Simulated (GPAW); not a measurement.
# B K-edge XANES of Fe2B (I4/mcm), part 2 of 3

Aim: the near-edge shape at the B K edge of Fe2B (I4/mcm), and what the core hole does to it.

GPAW 26.7.0; X-ray absorption from dipole matrix elements to empty bands, plane-wave PAW LDA.

So far. Step 2 (The field without a hole): The mesh shows no gap, so the system is treated as a metal and the core electron is put at the Fermi level (neutral cell). Step 3 (Spectrum without a core hole, B atom 5): Main maxima below 24 eV (height): 3.0 eV (0.97), 5.9 eV (1.62), 8.0 eV (1.23), 10.9 eV (2.15) and 20.1 eV (0.84). A K edge sees empty p states on the absorber.

The database entry behind the starting cell differs from later determinations by our own check (0.1 to 0.3 % short, probably kX units), so it need not match the best structure at ambient conditions.

**5. Spectrum with XCH, B atom 5**

The holes are 5.1 Å apart. In GPAW the data set carries the hole's charge, so charge=0 means a charged cell and charge=-1 a neutral one. The excited electron is kept in the cell, where it fills the lowest empty states and screens the hole. After the field has converged, empty bands are computed with the density fixed and the dipole matrix elements are summed.

Contents of xas.py:

```python
import numpy as np
from ase import Atoms
from ase.parallel import parprint, paropen
from gpaw import GPAW, PW, FermiDirac, Mixer, MixerDif, setup_paths
from gpaw.test import gen
setup_paths.insert(0, '.')
gen('B', name='fch1s', xcname='LDA', corehole=(1, 0, 1), write_xml=True)
from gpaw.mpi import world
world.barrier()

atoms = Atoms('Fe12B6',
    cell=[[0, 5.099, 0],
     [5.099, 0, 0],
     [-2.5495, -2.5495, -6.36]],
    scaled_positions=[[0.00033333, 0.16633333, 0.66666667],
     [0.667, 0.833, 0],
     [0.33366667, 0.49966667, 0.33333333],
     [0.16633333, 0.66633333, 0.66666667],
     [0.833, 0.333, 0],
     [0.49966667, 0.99966667, 0.33333333],
     [0.333, 0.167, 0],
     [0.99966667, 0.83366667, 0.33333333],
     [0.66633333, 0.50033333, 0.66666667],
     [0.167, 0.667, 0],
     [0.83366667, 0.33366667, 0.33333333],
     [0.50033333, 0.00033333, 0.66666667],
     [0.91666667, 0.91666667, 0.83333333],
     [0.58333333, 0.58333333, 0.16666667],
     [0.25, 0.25, 0.5],
     [0.75, 0.75, 0.5],
     [0.41666667, 0.41666667, 0.83333333],
     [0.08333333, 0.08333333, 0.16666667]],
    magmoms=[4.0, 4.0, 4.0, 4.0, 4.0, 4.0, 4.0, 4.0, 4.0, 4.0, 4.0, 4.0, 0.0, 0.0, 0.0, 0.0, 0.0, 0.0],
    pbc=True)
atoms.calc = calc = GPAW(legacy_gpaw=True, mode=PW(430, force_complex_dtype=True), xc='LDA', setups={12: 'fch1s'},
    kpts={'size': (4, 4, 4), 'gamma': True}, occupations=FermiDirac(0.1),
    charge=-1, mixer=MixerDif(0.05, 8, 50), maxiter=150,
    convergence={'density': 0.0001, 'eigenstates': 1e-6}, txt='scf.txt')
energy = atoms.get_potential_energy() + calc.get_reference_energy()
ef = calc.get_fermi_level()
out = dict(energy=energy, fermi=ef, forces=atoms.get_forces().tolist(), magmoms=atoms.get_magnetic_moments().tolist())
parprint(f'all-electron energy {energy:.4f} eV, Fermi level {ef:.4f} eV')
ev = np.array([[calc.get_eigenvalues(k, s) for k in range(len(calc.get_ibz_k_points()))] for s in range(calc.get_number_of_spins())])
out['homo'], out['lumo'], out['counts'] = ev[ev < ef].max(), ev[ev > ef].min(), sorted(set((ev < ef).sum((0, 2)).tolist()))
out['filled'] = (ev[:, 0] < ef).sum(1).tolist()

from ase.units import Ha
from gpaw.xas import dipole_matrix_elements
nb = int(calc.get_number_of_electrons() / 2) + 161
top, nb = nb, nb + 8 + nb // 12
nscf = calc.fixed_density(kpts={'size': (4, 4, 4), 'gamma': True}, nbands=nb,
    convergence={'bands': top, 'eigenstates': 5e-3}, maxiter=60, txt='nscf.txt')
cell = atoms.cell.array
ops = [cell.T @ U.T @ np.linalg.inv(cell.T) for U in nscf.wfs.kd.symmetry.op_scc]
E = np.arange(-6, 34, 0.1)
fwhm = np.interp(E, [4, 25], [0.9, 3.5])
Y, X, zero, highest = 0, 0, 1e9, 1e9
for spin in range(nscf.get_number_of_spins()):
    wfs = nscf.wfs
    mine = wfs.bd.get_slice()  # this rank's bands
    A = dipole_matrix_elements(wfs.setups[12])
    eps = np.zeros((wfs.kd.nibzkpts, nb))
    d = np.zeros((3, A.shape[1], wfs.kd.nibzkpts, nb), complex)
    for kpt in wfs.kpt_u:
        if kpt.s == spin and 12 in kpt.P_ani:
            eps[kpt.k, mine] = kpt.eps_n * Ha
            d[:, :, kpt.k, mine] = (kpt.weight * wfs.nspins / 2) ** 0.5 * np.inner(A, kpt.P_ani[12])
    world.sum(eps)
    world.sum(d)
    T = np.einsum('amkn,bmkn->abkn', d, d.conj()).real
    T = sum(np.einsum('ai,ijkn,bj->abkn', R, T, R) for R in ops) / len(ops)
    empty = eps > ef
    zero, highest = min(zero, eps[empty].min()), min(highest, eps[:, top - 1].min())
    lines = [(eps, T, empty)] if spin == 0 else lines + [(eps, T, empty)]
for eps, T, empty in lines:
    f = np.einsum('aakn->akn', T).reshape(3, -1)
    x = eps.ravel() - zero
    w = np.interp(x, E, fwhm) / 2.35482
    g = np.exp(-0.5 * ((E[:, None] - x) / w) ** 2) / (w * (2 * np.pi) ** 0.5)
    Y = Y + (f * empty.ravel()) @ g.T
    X = X + (f * ~empty.ravel()) @ g.T
out.update(E=E.round(2).tolist(), xas=Y.tolist(), xes=X.tolist(), zero=zero, valid=highest - zero, nk=len(eps), nb=nb)
for i in range(0, len(E), 10):
    parprint(f'{E[i]:7.2f}', *(f'{v:10.3e}' for v in Y[:, i]))
import json
with paropen('out.json', 'w') as f:
    json.dump(out, f)
```

Started as:

```
$ OMP_NUM_THREADS=1 mpirun -n 4 gpaw python xas.py
```

Numbers of over 12 decimals in the logs are rounded to 6 here.

What it wrote:

```text
Input parameters:
  charge: -1
  convergence: {density: 0.0001,
                eigenstates: 1e-06}
  kpts: {gamma: True,
         size: (4, 4, 4)}
  maxiter: 150
  mixer: {backend: pulay,
          beta: 0.05,
          method: difference,
          nmaxold: 8,
          weight: 50}
  mode: {ecut: 430.0,
         force_complex_dtype: True,
         name: pw}
  occupations: {fixmagmom: False,
                name: fermi-dirac,
                width: 0.1}
  setups: {12: fch1s}

Initialize ...

[... PAW data sets ...]

Reference energy: -418466.104244  # eV

Spin-polarized calculation.
Initial magnetic moment: 48.000000

[... convergence settings ...]
Symmetries present (total): 4
  [... symmetry matrices ...]

64 k-points: 4 x 4 x 4 Monkhorst-Pack grid + [1/8,1/8,1/8]
14 k-points in the irreducible part of the Brillouin zone
       k-points in crystal coordinates                weights
   0:     0.00000000    0.00000000    0.00000000          1/64
   1:     0.00000000    0.00000000    0.25000000          2/64
   2:     0.00000000    0.00000000    0.50000000          1/64
   3:     0.25000000    0.00000000    0.00000000          8/64
   4:     0.25000000    0.00000000    0.50000000          8/64
   5:     0.25000000    0.25000000   -0.25000000          4/64
   6:     0.25000000    0.25000000    0.25000000          4/64
   7:     0.25000000    0.25000000    0.50000000          8/64
   8:     0.50000000    0.00000000    0.25000000          4/64
   9:     0.50000000    0.00000000    0.50000000          4/64
          ...
  13:     0.50000000    0.50000000    0.50000000          2/64

Wave functions: Plane wave expansion
  Cutoff energy: 430.000 eV
  Number of coefficients (min, max): 3338, 3389
  Pulay-stress correction: 0.000000 eV/Ang^3 (de/decut=0.000000)
  Using FFTW library
  Wavefunction extrapolation:
    Improved wavefunction reuse through dual PAW basis

Occupation numbers: Fermi-Dirac:
  width: 0.1000  # eV

Eigensolver
   Davidson(niter=2)

Densities:
  Coarse grid: 35*35*35 grid
  Fine grid: 70*70*70 grid
  Total Charge: 0.000000

Density mixing:
  Method: difference
  Backend: pulay
  Linear mixing parameter: 0.05
  old densities: 8
  Width of damping distribution: 1.1
  Damping of long wavelength oscillations: 50

[... Hamiltonian set-up ...]
Number of atoms: 18
Number of atomic orbitals: 132
Number of bands in calculation: 102
Number of valence electrons: 115
Bands to converge: occupied

... initialized

Initializing position-dependent things.

Density initialized from atomic densities
Creating initial wave functions:
  102 bands from LCAO basis set

                   Fe   Fe
               Fe
                    BFeFe
            B   Fe
                 Fe B  Fe

            B  Fe
         Fe         B
         Fe B   Fe

Atomic positions and initial magnetic moments

Positions:
   0 Fe    -0.851533   -1.697967   -4.240000    ( 0.0000,  0.0000,  4.0000)
   1 Fe     4.247467    3.401033    0.000000    ( 0.0000,  0.0000,  4.0000)
   2 Fe     1.697967    0.851533   -2.120000    ( 0.0000,  0.0000,  4.0000)
   3 Fe     1.697967   -0.851533   -4.240000    ( 0.0000,  0.0000,  4.0000)
   4 Fe     1.697967    4.247467    0.000000    ( 0.0000,  0.0000,  4.0000)
   5 Fe     4.247467    1.697967   -2.120000    ( 0.0000,  0.0000,  4.0000)
   6 Fe     0.851533    1.697967    0.000000    ( 0.0000,  0.0000,  4.0000)
[...]
15 B      2.549500    2.549500   -3.180000    ( 0.0000,  0.0000,  0.0000)
  16 B      0.000000    0.000000   -5.300000    ( 0.0000,  0.0000,  0.0000)
  17 B     -0.000000   -0.000000   -1.060000    ( 0.0000,  0.0000,  0.0000)

Unit cell:
           periodic     x           y           z      points  spacing
  1. axis:    yes    0.000000    5.099000    0.000000    35     0.1352
  2. axis:    yes    5.099000    0.000000    0.000000    35     0.1352
[...]
13 B  ( 0.000000,  0.000000, -0.040322)
  14 B  ( 0.000000,  0.000000, -0.040322)
  15 B  ( 0.000000,  0.000000, -0.038307)
  16 B  ( 0.000000,  0.000000, -0.040684)
  17 B  ( 0.000000,  0.000000, -0.038306)

Energy contributions relative to reference atoms: (reference = -418466.104244)

Kinetic:        +73.741375
Potential:      -67.828747
External:        +0.000000
XC:            -198.711767
Entropy (-ST):   -0.540363
Local:           +1.866742
SIC:             +0.000000
--------------------------
Free energy:   -191.472761
Extrapolated:  -191.202579

Spin contamination: 2.430359 electrons
Showing only first 2 kpts
                      Up                     Down
 Kpt  Band  Eigenvalues  Occupancy  Eigenvalues  Occupancy
  0    55      9.94905    0.99992     11.33252    0.01161
  0    56      9.99219    0.99987     11.64788    0.00050
  0    57      9.99220    0.99987     11.64788    0.00050
  0    58     10.44473    0.98827     12.04928    0.00001

  1    55      9.74789    0.99999     11.48514    0.00255
  1    56      9.90830    0.99994     11.54399    0.00142
  1    57      9.93471    0.99993     11.55349    0.00129
  1    58     10.13055    0.99949     11.77476    0.00014

Fermi level: 10.88812

No gap
No difference between direct/indirect transitions

Forces in eV/Ang:
  0 Fe   -0.27713   -0.14600   -0.15309
  1 Fe    0.14593    0.27719    0.15314
  2 Fe    0.05246   -0.05245   -0.00010
  3 Fe    0.14600   -0.27713   -0.15309
  4 Fe   -0.27719    0.14593    0.15314
  5 Fe    0.05245    0.05246   -0.00010
  6 Fe   -0.14593   -0.27719    0.15314
[...]
15 B     0.00000    0.00000    0.37077
 16 B     0.00000   -0.00000    0.00028
 17 B     0.00000    0.00000   -0.37084
Scalar-relativistic atomic LDA calculation for B (Boron, Z=5)
Core hole in 1s state (1s occupation: 1.0)
300 radial gridpoints.
|------------------------------------------------|
|------------------------------------------------|
[... the atom generator's iteration count ...]

Energy contributions:
-------------------------
Kinetic:      +16.693400
XC:            -2.260601
Potential:    -31.255183
-------------------------
Total:        -16.822384

state      eigenvalue         ekin         rmax
-----------------------------------------------
1s^1.0 :    -8.526766    11.791826        0.204
2s^2.0 :    -0.864526     1.675176        1.279
2p^1.0 :    -0.653666     1.551222        1.105
-----------------------------------------------
(units: Bohr and Hartree)

Generating PAW setup
Kinetic energy of the core from tauc = 11.795725
Cutoffs:
rc(s)=1.200
rc(p)=1.200
rc(d)=1.200
rc(vbar)=1.080
rc(comp)=1.200
rc(nct)=1.200

Kinetic energy of the core states: 11.791826
Charge: 1.0
Core electrons: 1.0
Valence electrons: 3.0
Pseudo-core charge: 0.037612
Shape function alpha=6.944
Pseudo-electron charge 3.041132
state    eigenvalue         norm
--------------------------------
2s(2) :    -0.864526     1.030522
*s    :     0.135474
2p(1) :    -0.653666     0.942475
*p    :     0.346334
*d    :     0.000000
--------------------------------

Diagonalizing with gridspacing h=0.050

state   all-electron     PAW
-------------------------------
2s:      -0.864526    -0.865247
2p:      -0.653666    -0.654690
*d:                   -0.075592
*f:                   -0.015154
-------------------------------
<dir> UserWarning: Initial realspace grid (25,25,35) inconsistent with symmetries.
  warnings.warn(
<dir> UserWarning: Using symmetrized grid: (35,35,35).

  warnings.warn('Using symmetrized grid: ({},{},{}).\n'.format(*N_c))
<dir> UserWarning: Initial realspace grid (25,25,35) inconsistent with symmetries.
  warnings.warn(
<dir> UserWarning: Using symmetrized grid: (35,35,35).

  warnings.warn('Using symmetrized grid: ({},{},{}).\n'.format(*N_c))
<dir> UserWarning: Initial realspace grid (25,25,35) inconsistent with symmetries.
  warnings.warn(
<dir> UserWarning: Using symmetrized grid: (35,35,35).

  warnings.warn('Using symmetrized grid: ({},{},{}).\n'.format(*N_c))
<dir> UserWarning: Initial realspace grid (25,25,35) inconsistent with symmetries.
  warnings.warn(
<dir> UserWarning: Using symmetrized grid: (35,35,35).

  warnings.warn('Using symmetrized grid: ({},{},{}).\n'.format(*N_c))
all-electron energy -418657.3068 eV, Fermi level 10.8881 eV
  -6.00  2.989e-59  2.989e-59  2.182e-59
  -5.00  8.392e-43  8.392e-43  6.916e-43
  -4.00  2.636e-29  2.636e-29  2.500e-29
  -3.00  9.456e-19  9.456e-19  1.061e-18
  -2.00  4.033e-11  4.033e-11  5.526e-11
  -1.00  2.303e-06  2.303e-06  3.848e-06
  -0.00  3.225e-04  3.225e-04  4.970e-04
[...]
31.00  6.296e-04  6.296e-04  5.644e-04
  32.00  5.645e-04  5.645e-04  5.286e-04
  33.00  4.840e-04  4.840e-04  4.917e-04
[key lines of the parts left out:]
Converged after 28 iterations.
Dipole moment: (0.667642, 0.667642, 0.057008) |e|*Ang
```

The job ended after 5.5 min (4 MPI ranks of Intel Xeon Platinum 8375C at 2.90GHz (Ice Lake), shared host; peak memory 0.98 GiB; 22 min of CPU time).

The B K spectrum, B atom 5, excited-electron core hole (neutral cell) (energy from the lowest empty level; intensity scaled to a mean of 1 over the first 20 eV; polarised curves are means over the symmetry-equivalent atoms):

| E (eV) | isotropic | ε ⊥ c | ε ∥ c |
| --- | --- | --- | --- |
| -2.0 | 0.00 | 0.00 | 0.00 |
| -0.5 | 0.06 | 0.05 | 0.09 |
| 1.0 | 1.01 | 1.02 | 0.99 |
| 2.5 | 1.64 | 1.60 | 1.72 |
| 4.0 | 1.46 | 1.44 | 1.50 |
| 5.5 | 1.84 | 1.64 | 2.23 |
| 7.0 | 1.16 | 0.64 | 2.20 |
| 8.5 | 1.09 | 0.81 | 1.64 |
| 10.0 | 1.43 | 1.58 | 1.12 |
| 11.5 | 0.88 | 1.09 | 0.46 |
| 13.0 | 0.44 | 0.61 | 0.09 |
| 14.5 | 0.45 | 0.60 | 0.16 |
| 16.0 | 0.44 | 0.54 | 0.24 |
| 17.5 | 0.66 | 0.81 | 0.35 |
| 19.0 | 0.69 | 0.78 | 0.52 |
| 20.5 | 0.56 | 0.57 | 0.54 |
| 22.0 | 0.41 | 0.39 | 0.45 |
| 23.5 | 0.41 | 0.36 | 0.50 |
| 25.0 | 0.54 | 0.46 | 0.68 |
| 26.5 | 0.63 | 0.58 | 0.74 |
| 28.0 | 0.64 | 0.63 | 0.66 |
| 29.5 | 0.62 | 0.63 | 0.58 |
| 31.0 | 0.59 | 0.61 | 0.54 |

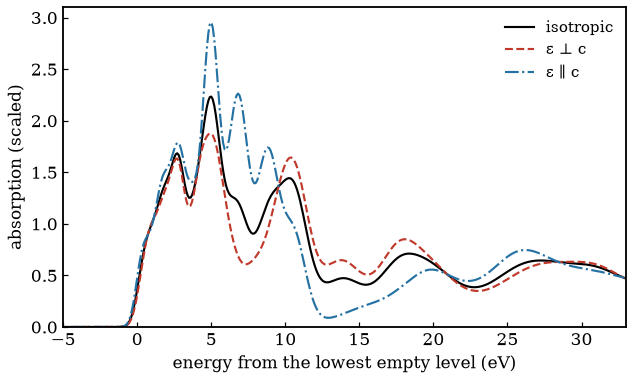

The B K edge, B atom 5, excited-electron core hole (neutral cell): main maxima at 2.7, 5.0 and 10.3 eV.

Main maxima below 24 eV (height): 2.7 eV (1.68), 5.0 eV (2.23), 10.3 eV (1.44) and 18.4 eV (0.71). 

The total-energy difference is 185.51 eV.

**6. Cell without a hole, the energy reference**

The cell and mesh change for the next run, so it gets a reference energy of its own.

Contents of scf.py:

```python
import numpy as np
from ase import Atoms
from ase.parallel import parprint, paropen
from gpaw import GPAW, PW, FermiDirac, Mixer, MixerDif, setup_paths
from gpaw.test import gen
setup_paths.insert(0, '.')
gen('B', name='nch1s', xcname='LDA', corehole=(1, 0, 0), write_xml=True)
from gpaw.mpi import world
world.barrier()

atoms = Atoms('Fe4B2',
    cell=[[-2.5495, 2.5495, 2.12],
     [2.5495, -2.5495, 2.12],
     [2.5495, 2.5495, -2.12]],
    scaled_positions=[[0.667, 0.833, 0.5],
     [0.833, 0.333, 0.166],
     [0.333, 0.167, 0.5],
     [0.167, 0.667, 0.834],
     [0.25, 0.25, 0],
     [0.75, 0.75, 0]],
    magmoms=[4.0, 4.0, 4.0, 4.0, 0.0, 0.0],
    pbc=True)
atoms.calc = calc = GPAW(legacy_gpaw=True, mode=PW(430, force_complex_dtype=True), xc='LDA', setups={4: 'nch1s'},
    kpts={'size': (5, 5, 5), 'gamma': True}, occupations=FermiDirac(0.1),
    charge=0, mixer=MixerDif(0.05, 8, 50), maxiter=150,
    convergence={'density': 0.0001, 'eigenstates': 1e-6}, txt='scf.txt')
energy = atoms.get_potential_energy() + calc.get_reference_energy()
ef = calc.get_fermi_level()
out = dict(energy=energy, fermi=ef, forces=atoms.get_forces().tolist(), magmoms=atoms.get_magnetic_moments().tolist())
parprint(f'all-electron energy {energy:.4f} eV, Fermi level {ef:.4f} eV')
ev = np.array([[calc.get_eigenvalues(k, s) for k in range(len(calc.get_ibz_k_points()))] for s in range(calc.get_number_of_spins())])
out['homo'], out['lumo'], out['counts'] = ev[ev < ef].max(), ev[ev > ef].min(), sorted(set((ev < ef).sum((0, 2)).tolist()))
out['filled'] = (ev[:, 0] < ef).sum(1).tolist()
import json
with paropen('out.json', 'w') as f:
    json.dump(out, f)
```

Started as:

```
$ OMP_NUM_THREADS=1 mpirun -n 4 gpaw python scf.py
```

What it wrote:

```text
Input parameters:
  convergence: {density: 0.0001,
                eigenstates: 1e-06}
  kpts: {gamma: True,
         size: (5, 5, 5)}
  maxiter: 150
  mixer: {backend: pulay,
          beta: 0.05,
          method: difference,
          nmaxold: 8,
          weight: 50}
  mode: {ecut: 430.0,
         force_complex_dtype: True,
         name: pw}
  occupations: {fixmagmom: False,
                name: fermi-dirac,
[...]
2s(2) :    -0.344821     1.005361
*s    :     0.655179
2p(1) :    -0.136481     0.982498
*p    :     0.863519
*d    :     0.000000
--------------------------------

Diagonalizing with gridspacing h=0.050

state   all-electron     PAW
-------------------------------
2s:      -0.344821    -0.345234
2p:      -0.136481    -0.136840
*d:                    0.041809
*f:                    0.072211
-------------------------------
all-electron energy -139614.2714 eV, Fermi level 10.7881 eV
[key lines of the parts left out:]
Converged after 30 iterations.
Dipole moment: (-0.000000, 0.000000, -0.000000) |e|*Ang
Free energy:    -57.376469
Fermi level: 10.78809
```

The job ended after 29 s (4 MPI ranks; peak memory 0.26 GiB).

(Continued in part 3 of 3.)

[Banner, clock and machine lines of the logs are left out without a mark of their own.]

[Logs are printed without paths, hosts, clocks, repeated set-up lines and the standing remarks that a program may print on its own settings, such as how far it seeks lower states.]

[Hosts, paths, dates, database ids (printed as entryN), source tags and the programs' standing remarks are cut or masked in the printed files.]

[Lists of maxima count a maximum above −3 eV only where it reaches 4 % of the highest in the window and stands out from its surroundings by 2 % of it (1.5 % where it reaches 55 %); shoulders and weaker maxima are passed over, and of the rest the first, up to two pre-edge ones and the few strongest are named.]
